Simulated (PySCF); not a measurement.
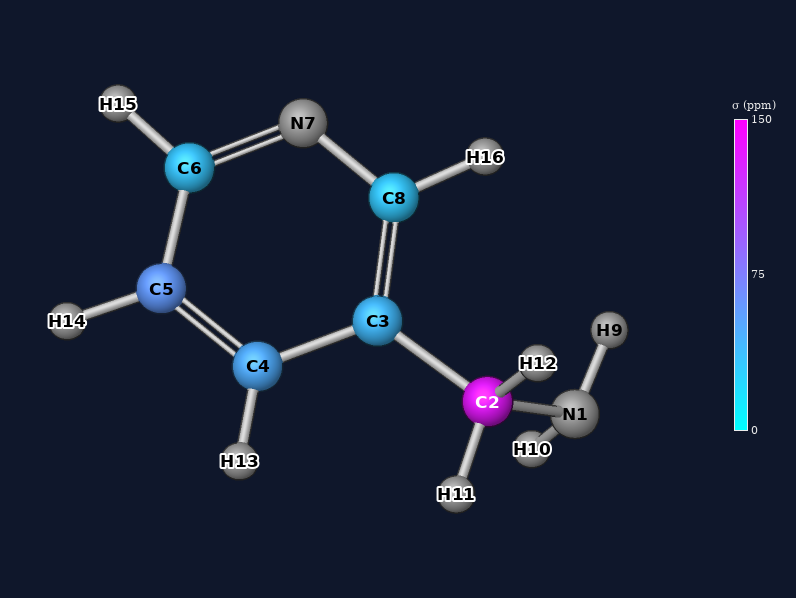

Atoms are coloured by their isotropic NMR shieldings (C only, the others grey). Geometry: an image of a reaction path computed with GFN2-xTB, not a minimum. Method: GIAO PBE0/pcSseg-1 NMR shielding, non-relativistic, gas phase (PySCF 2.14.0).

> Which C atom is the most shielded (lowest chemical shift)?

C2 (135.8 ppm).

> Which C atom is the least shielded (highest chemical shift)?

C8 (31.2 ppm).

> How wide is the range of C shifts?

104.6 ppm.

List the isotropic NMR shieldings of the C atoms.

```csv
atom,σ (ppm)
C2,135.8
C3,39.8
C4,47.6
C5,58.7
C6,33.2
C8,31.2
```

Time and hardware: the PBE0/pcSseg-1 NMR shielding run behind this took 20 s (wall time) on one thread of Intel Xeon Platinum 8488C. Shared host.
